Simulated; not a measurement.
# Band gap of As2PtS2 (heterobilayer) from density functionals to GW

Wanted: a ladder of band gaps for As2PtS2 (heterobilayer), cheapest first.

Method: density functionals, hybrids and G0W0, plane waves, PAW.

## 1. Set-up

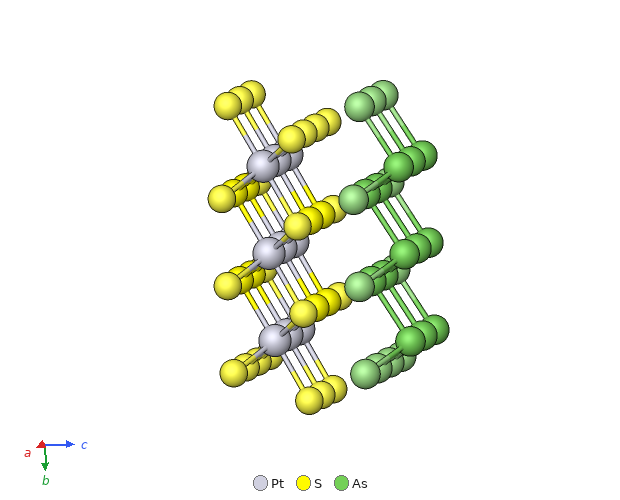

The cell as given, from the side, with the c axis across the page (platinum light grey, sulfur yellow, arsenic green). 2×2×1 cells are drawn. Some periodic images of atoms are drawn too.

The cell holds 5 atoms: 1 Pt, 2 S and 2 As. Its edges and angles: a = 3.601 Å, b = 3.601 Å, c = 35.100 Å, α = 90.0°, β = 90.0°, γ = 120.0°. Regions: layer 1 (PtS2), 3 atoms (1 Pt and 2 S); layer 2 (As-hc), 2 atoms (2 As). Vacuum lies along c.

The structure was relaxed with PBE-D3(BJ). At the settings of the band run the largest force is still 0.13 eV/Å. The runs that relaxed it are not among those shown. Spin-orbit coupling is left out unless a step names it. The Coulomb interaction is cut off across the vacuum.

## 2. PBE on the 6×6×1 mesh

Levels along a band path, at the cheap level, show where the edges lie and whether the meshes to come will hold them.

This step: DFT, PBE, plane waves, PAW; PAW set soft_1.

input.yaml reads:

```yaml
crystal:
  lattice:
    - [3.6008887354, 0.0, 0.0]
    - [-1.8004443677, 3.1184611211, 0.0]
    - [0.0, 0.0, 35.1]
  atoms:
    - { symbol: Pt, position: [0.0, 0.0, 0.4502861351] }
    - { symbol: S, position: [0.3333333333, 0.6666666667, 0.4844125448] }
    - { symbol: S, position: [0.6666666667, 0.3333333333, 0.4152999303] }
    - { symbol: As, position: [0.0, 0.0, 0.5847000697] }
    - { symbol: As, position: [0.6666666667, 0.3333333333, 0.545929321] }
  periodic: [true, true, false]
kpoints:
  mp_grid: { grid: [6, 6, 1] }
  band_path:
    path:
      - [0, 0, 0]
      - [0.5, 0, 0]
      - [0.3333333333333, 0.3333333333333, 0]
      - [0, 0, 0]
    npoints: 10
hamiltonian:
  xc: pbe
  pseudopotentials: { kind: paw, paw: { folder: soft_1 } }
scf:
  occupations: { method: fermi_dirac, width: 0.02 }
  n_extra_bands: 5
output:
  eigenvalues: true
  forces: true
  stress: true
  write_density: true
  write_potential: true
  elf: true
  volumetric_format: npy
```

Run with:

```sh
$ dft run input.yaml --threads 4 --pin off --max-ram 17510MiB --backend cpu --events-out ev --progress --plain --runs-dir out
```

Numbers of over 12 decimals in the logs are rounded to 6 here.

What it wrote:

```text
scf.n_extra_bands = 5 over 30 filled bands (N_el = 60.0): the run solves 35 bands
Engine: dft, aarch64-unknown-linux-gnu
Pseudopotentials: kind: paw
Pseudopotential: Pt, paw, valence charge 18, recommended cutoff 420 eV (normal), soft_1/Pt.paw
Pseudopotential: S, paw, valence charge 6, recommended cutoff 420 eV (normal), soft_1/S.paw
Pseudopotential: As, paw, valence charge 15, recommended cutoff 420 eV (normal), soft_1/As.paw
Functional definition: PBE
  parameter kappa = 0.804
  parameter beta = 0.066725
  exchange = pbe_x(kappa = kappa, mu = beta*pi^2/3)
  correlation = pbe_c(beta = beta)
Crystal: 5 atoms, lattice volume = 394.146 Å³
Basis set: ecut = 420 eV, 7593 PW (Γ), exchange–correlation on 50×50×480 points (8 copies of the dense FFT grid, shifted against one another)
Bands: 35, of which v1, the nominal top of the filled ones, is band 30 counted from 1 (29 counted from 0)
Symmetry: 6 space group operations
Space group: P3m1 (ITA 156), of the structure as read, at distance tolerance 7.3e-5 Å
k-points: 7 of 36 (time reversal used)
Non-local potential: Pt, projectors of the file, l = 0: 3, l = 1: 2, l = 2: 2, l = 3: 1
Non-local potential: S, projectors of the file, l = 0: 2, l = 1: 2, l = 2: 1
Non-local potential: As, projectors of the file, l = 0: 2, l = 1: 2, l = 2: 3, l = 3: 1
PAW form: soft (Blöchl's): semilocal exchange-correlation on the pseudo side does not see the compensation charge
PAW one-centre angular grid: Pt, 590 points (default); XC on 64 Gauss nodes
PAW one-centre angular grid: S, 110 points (default); XC on 64 Gauss nodes
PAW one-centre angular grid: As, 590 points (default); XC on 64 Gauss nodes
Initial density: superposition of atomic densities (neutral atoms: chi_scale 0, normalization atom)
Initial wavefunctions: pseudopotential atomic-orbital guess
Functional: x = pbe(κ = 0.804, μ = 0.219515), c = pbe(β = 0.066725)
SCF iter   1: F=—  HF=-24043.421630 eV  |F-HF|=—  |Δ(HF+E_count)|=         —  Δρ=3.92e-2  dr2=8.00e0  ethr=3.10e-3  ⟨swp⟩=15.4  Hψ=1652  notcnv=0
preconditioner: auto → Resta (q_TF=auto, 1.994 Å⁻¹)  ε∞=2.6  [insulator: Δε(μ)=1.160 eV  Ē_g=8.252 eV  σ=0.020 eV  W_gap=1.00  n_scr=22 (ndim 8)  ℏωp=10.6 eV  f_vac=0.725  D(μ)=0.00/eV (n_scr^D=0)  ε∞_Penn≈2.6  vacuum switching on, ρ_ref=4.9e-3 e/Å³]
SCF iter   2: F=—  HF=-24043.184164 eV  |F-HF|=—  |Δ(HF+E_count)|=   2.37e-1  Δρ=2.55e-2  dr2=1.45e1  ethr=3.10e-3  ⟨swp⟩=4.6  Hψ=753  notcnv=0  defer=7
preconditioner: auto → LDOS  [metal: Δε(μ)=0.063 eV  Ē_g=8.826 eV  σ=0.020 eV  W_gap=0.47  n_scr=22 (ndim 8)  ℏωp=10.6 eV  f_vac=0.727  D(μ)=2.79/eV (n_scr^D=12)  β→1.0]
SCF iter   3: F=—  HF=-24042.097647 eV  |F-HF|=—  |Δ(HF+E_count)|=    1.09e0  Δρ=6.72e-3  dr2=1.28e-1  ethr=3.10e-3  ⟨swp⟩=4.0  Hψ=550  notcnv=0  defer=4
SCF iter   4: F=—  HF=-24042.139557 eV  |F-HF|=—  |Δ(HF+E_count)|=   4.19e-2  Δρ=3.49e-3  dr2=3.78e-1  ethr=2.14e-4  ⟨swp⟩=4.6  Hψ=676  notcnv=0  defer=4
SCF iter   5: F=—  HF=-24042.099205 eV  |F-HF|=—  |Δ(HF+E_count)|=   4.04e-2  Δρ=1.31e-3  dr2=4.55e-2  ethr=2.14e-4  ⟨swp⟩=5.0  Hψ=490  notcnv=0  defer=5
SCF iter   6: F=—  HF=-24042.094216 eV  |F-HF|=—  |Δ(HF+E_count)|=   4.99e-3  Δρ=3.66e-4  dr2=1.37e-3  ethr=7.58e-5  ⟨swp⟩=3.1  Hψ=370  notcnv=0  defer=4
SCF iter   7: F=—  HF=-24042.094400 eV  |F-HF|=—  |Δ(HF+E_count)|=   1.84e-4  Δρ=2.16e-4  dr2=4.53e-4  ethr=2.29e-6  ⟨swp⟩=3.6  Hψ=601  notcnv=0  defer=4
SCF iter   8: F=—  HF=-24042.094335 eV  |F-HF|=—  |Δ(HF+E_count)|=   6.50e-5  Δρ=7.06e-5  dr2=5.84e-5  ethr=7.56e-7  ⟨swp⟩=3.0  Hψ=438  notcnv=0  defer=4
SCF iter   9: F=—  HF=-24042.094400 eV  |F-HF|=—  |Δ(HF+E_count)|=   6.42e-5  Δρ=2.48e-5  dr2=1.06e-5  ethr=9.74e-8  ⟨swp⟩=3.3  Hψ=528  notcnv=0  defer=4
SCF iter  10: F=—  HF=-24042.094399 eV  |F-HF|=—  |Δ(HF+E_count)|=   6.39e-7  Δρ=8.28e-6  dr2=6.97e-7  ethr=1.77e-8  ⟨swp⟩=3.1  Hψ=463  notcnv=0  defer=4
SCF iter  11: F=-24042.094399 eV  HF=-24042.094399 eV  |F-HF|=6.27e-8  |Δ(HF+E_count)|=   1.14e-7  Δρ=2.31e-6  dr2=8.51e-8  ethr=1.67e-10  ⟨swp⟩=21.9  Hψ=2945  notcnv=0
SCF 1 converged in 11 iterations: F = -24042.094399 eV  dr2 = 8.51e-8
[...]
NSCF: frozen V_eff on 31 k-points
WARN: The input density's exchange-correlation potential varies sharply where the density is thin. Do not read a vacuum level from v_tot or v_xc, or from such a field of the output density. On a cell that repeats whose density bears no net charge and no dipole along the vacuum's axis use v_es (v_loc + v_h of the components); under efield.dipole_correction with no amplitude use v_es + v_field, which holds any external [...]
SCF converged after 11 iterations
Free energy (F): -24042.094399 eV
Harris-Foulkes:  -24042.094399 eV  (|F-HF|=6.27e-8)
Internal energy: -24042.094399 eV  (E = F + TS)
E sigma→0 (E₀):  -24042.094399 eV
Entropy (-TS):   -0.000000 eV (-0.000 meV/atom)
Fermi energy:    -4.655196 eV
--- Per-component energies (eV) ---
  E_band       = -1726.628017
  E_kinetic    = 999.340403
  E_local      = -187763.252153  (includes V_loc(G=0)·N_el)
  E_nonlocal   = -513.847783
  E_hartree    = 93347.544459
  E_xc         = -549.961529
  E_vxc        = -582.967190  (∫ρ·V_xc dr)
  E_paw        = -14727.218024  (= ΣΔE_a)
  E_vpaw       = -561.026657  (= ΣTr[D̂ρ^β])
  E_aug_tail   = 0.001120  (compensation charges beyond the density's cutoff)
  E_ewald      = 85165.299108
  E_smearing   = -0.000000  (= −TS)
  E_closure    = -0.000000  (closes the sum)
  Σ components = -24042.094399   (vs F -24042.094399, Δ=0.00e0)
--- Forces (eV/Å), atoms counted from 1 ---
  atom   1  Pt     0.00000000     0.00000000    -0.10596496
  atom   2  S     -0.00000000     0.00000000    -0.02653838
  atom   3  S      0.00000000     0.00000000    -0.10704593
  atom   4  As     0.00000000    -0.00000000     0.13399602
  atom   5  As     0.00000000     0.00000000     0.10566921
  max |Σ_I F_I| component: 1.16e-4 eV/Å
--- 2D stress c σ (N/m, compression-positive) ---
        2.491872       0.000000       0.000000
        0.000000       2.491872       0.000000
        0.000000       0.000000       0.000000
  P = ½ c Tr σ = 2.4919 N/m
--- Band table (eV; the first three rows and the last of 7) ---
  k-point 0: bands = [... 26 lower, -6.6893, -5.7727, -5.7727, -4.9104, -3.2979, -3.2979, -3.2018, -2.0445, ... 1 higher]
  k-point 1: bands = [... 26 lower, -6.7559, -6.3607, -6.2812, -5.2413, -3.8459, -3.5474, -2.9491, -1.4592, ... 1 higher]
  k-point 2: bands = [... 26 lower, -7.5228, -6.9794, -6.9365, -5.9173, -4.3599, -3.5964, -2.9439, -1.6359, ... 1 higher]
  k-point 6: bands = [... 26 lower, -7.9129, -7.3056, -7.0874, -6.7993, -4.3356, -3.8073, -2.5449, -1.1838, ... 1 higher]
```

The job ended after 8.9 s (4 threads of Arm Neoverse V1, shared host; peak memory 0.8 GiB; 34 s of CPU time).

Numbers from this step:

| Property | Result |
| --- | --- |
| filled bands | 30 |
| gap | 0.3449 eV |
| valence top at | k = (0.033, 0.033, 0.000) |
| conduction bottom at | k = (0.300, 0.000, 0.000) |
| least direct gap | 0.9843 eV |
| cell height | 35.10 Å |
| thickness between outer atoms | 5.946 Å |
| ionisation potential (top face) | 4.476 eV |
| electron affinity (top face) | 4.131 eV |

The gap is indirect, with the least direct gap 0.64 eV higher.

## 3. PBE+SOC on the 6×6×1 mesh

Spin-orbit coupling can split or shift the edges; a non-collinear run measures by how much.

This step: DFT, PBE with spin-orbit coupling, plane waves, PAW; PAW set soft_1.

input.yaml: that of step 2 with these lines changed.

```diff
@@ -16,13 +16,18 @@
     path:
-      - [0, 0, 0]
-      - [0.5, 0, 0]
-      - [0.3333333333333, 0.3333333333333, 0]
-      - [0, 0, 0]
-    npoints: 10
+      - [0.0, 0.0, 0.0]
+      - [0.5, 0.0, 0.0]
+      - [0.3333333333, 0.3333333333, 0.0]
+      - [0.0333333333, 0.0333333333, 0.0]
+      - [0.3, 0.0, 0.0]
+      - [0.1, 0.1, 0.0]
+    npoints: 1
 hamiltonian:
   xc: pbe
-  pseudopotentials: { kind: paw, paw: { folder: soft_1 } }
+  pseudopotentials: { kind: paw_fr, paw: { folder: soft_1 } }
 scf:
   occupations: { method: fermi_dirac, width: 0.02 }
-  n_extra_bands: 5
+  n_extra_bands: 10
+magnetization:
+  noncollinear: true
+  spin_orbit: true
 output:
@@ -31,5 +36 @@
   stress: true
-  write_density: true
-  write_potential: true
-  elf: true
-  volumetric_format: npy
```

What it wrote:

```text
[...]
non-collinear run that drives no moment, with spin-orbit: no starting moment large enough to seed its density (crystal.atoms[].spin), no starting occupations that ask for one, no magnetisation constraint and no magnetic field, so the semilocal B_xc is pinned to zero
Crystal: 5 atoms, lattice volume = 394.146 Å³
Basis set: ecut = 420 eV, 7593 PW (Γ), exchange–correlation on 50×50×480 points (8 copies of the dense FFT grid, shifted against one another)
Bands: 70, of which v1, the nominal top of the filled ones, is band 60 counted from 1 (59 counted from 0)
Symmetry: 6 space group operations + 6 with time reversal
[...]
k-points: 7 of 36 (time reversal used)
Projection manifold: j_resolved (fully-relativistic pseudo-atomic orbitals)
[...]
atom   1  Pt     0.00000000     0.00000000    -0.12158561
  atom   2  S     -0.00000000     0.00000000    -0.00932118
  atom   3  S      0.00000000    -0.00000000    -0.12163871
  atom   4  As    -0.00000000     0.00000000     0.13680848
  atom   5  As     0.00000000     0.00000000     0.11568598
  max |Σ_I F_I| component: 5.10e-5 eV/Å
--- 2D stress c σ (N/m, compression-positive) ---
        2.513868       0.000000       0.000000
       -0.000000       2.513868       0.000000
        0.000000       0.000000       0.000000
  P = ½ c Tr σ = 2.5139 N/m
--- Band table (eV; the first three rows and the last of 7) ---
  k-point 0: bands = [... 56 lower, -5.6459, -5.6459, -4.8964, -4.8964, -3.4043, -3.4043, -3.2481, -3.2481, ... 6 higher]
  k-point 1: bands = [... 56 lower, -6.2670, -6.2573, -5.2950, -5.1734, -3.9031, -3.8174, -3.5315, -3.5169, ... 6 higher]
  k-point 2: bands = [... 56 lower, -6.8405, -6.7613, -5.9182, -5.9013, -4.3573, -4.3251, -3.5942, -3.5935, ... 6 higher]
  k-point 6: bands = [... 56 lower, -7.1974, -6.9141, -6.8966, -6.7169, -4.3837, -4.2398, -3.8413, -3.7416, ... 6 higher]
[key lines of the parts left out:]
SCF converged after 10 iterations
Magnetization: |M| = 0.0000 μB,  M = (+0.0000, +0.0000, +0.0000) μB
Free energy (F): -24077.041913 eV
Fermi energy:    -4.648533 eV
```

It took 34 s on 4 threads; peak memory 2.2 GiB.

This step gave:

```
gap                             : 0.3117 eV
valence top at                  : k = (0.033, 0.033, 0.000)
conduction bottom at            : k = (0.300, 0.000, 0.000)
least direct gap                : 0.8377 eV
cell height                     : 35.10 Å
thickness between outer atoms   : 5.946 Å
ionisation potential (top face) : 4.440 eV
electron affinity (top face)    : 4.129 eV
```

The gap stands −0.03 eV against PBE.

## 4. HSE06 on the 6×6×1 mesh

HSE06 mixes in a quarter of exact exchange at short range. Exchange couples all pairs of k points, which makes a full band path dear, so levels are read on the mesh and at chosen points.

This step: DFT, HSE06, plane waves, PAW; PAW set soft_1.

input.yaml: that of step 3 with these lines changed.

```diff
@@ -24,13 +24,8 @@
 hamiltonian:
-  xc: pbe
-  pseudopotentials: { kind: paw_fr, paw: { folder: soft_1 } }
+  xc: hse06
+  pseudopotentials: { kind: paw, paw: { folder: soft_1 } }
 scf:
-  occupations: { method: fermi_dirac, width: 0.02 }
-  n_extra_bands: 10
-magnetization:
-  noncollinear: true
-  spin_orbit: true
+  occupations: { method: fixed }
+  n_extra_bands: 5
 output:
   eigenvalues: true
-  forces: true
-  stress: true
```

What it wrote:

```text
[...]
davidson cushion auto → on  (no smearing: the cushion is to keep the highest requested band from converging to the state above it; pin scf.eigensolver.cushion to override)
Crystal: 5 atoms, lattice volume = 394.146 Å³
Basis set: ecut = 420 eV, 7593 PW (Γ)
Bands: 35, of which v1, the nominal top of the filled ones, is band 30 counted from 1 (29 counted from 0)
Symmetry: 6 space group operations
[...]
k-points: 7 of 36 (time reversal used)
[...]
k-point 0: bands = [... 26 lower, -7.2872, -6.2184, -6.2184, -5.1115, -3.1616, -3.1616, -2.9114, -1.6978, ... 1 higher]
  k-point 1: bands = [... 26 lower, -7.4037, -7.1013, -6.8195, -5.5674, -3.7464, -3.4006, -2.6967, -1.0460, ... 1 higher]
  k-point 2: bands = [... 26 lower, -8.3077, -7.7984, -7.6819, -6.3621, -4.2307, -3.4299, -2.7101, -1.2881, ... 1 higher]
  k-point 6: bands = [... 26 lower, -8.6810, -8.1086, -7.9391, -7.7029, -4.1943, -3.6014, -2.2677, -0.7651, ... 1 higher]
  the weakly bound empty levels are not read free of the cell's end (exact_exchange)
[key lines of the parts left out:]
Free energy (F): -24047.460352 eV
Fermi energy:    -5.111469 eV
```

Elapsed: 2.8 min, on 4 threads; peak memory 6.2 GiB.

This step gave:

```
gap                             : 0.7155 eV
valence top at                  : k = (0.033, 0.033, 0.000)
conduction bottom at            : k = (0.300, 0.000, 0.000)
least direct gap                : 1.414 eV
ionisation potential (top face) : 4.753 eV
electron affinity (top face)    : 4.037 eV
```

The gap stands +0.37 eV against PBE.

[end of part 1 of 2]

[Paths, hosts, dates, memory and timing lines, banners, echoed tables and standing remarks are left out of the program output.]

[Logs are printed without paths, hosts, clocks, repeated set-up lines and the standing remarks that a program may print on its own settings, such as how far it seeks lower states.]

[Runs of the session that timed out or met a known fault of the program may be left out.]

[Cells called generated may have been cut or substituted from an entry of the Crystallography Open Database or the Materials Project.]

[Hosts, paths, dates, database ids (printed as entryN), source tags and the programs' standing remarks are cut or masked in the printed files.]
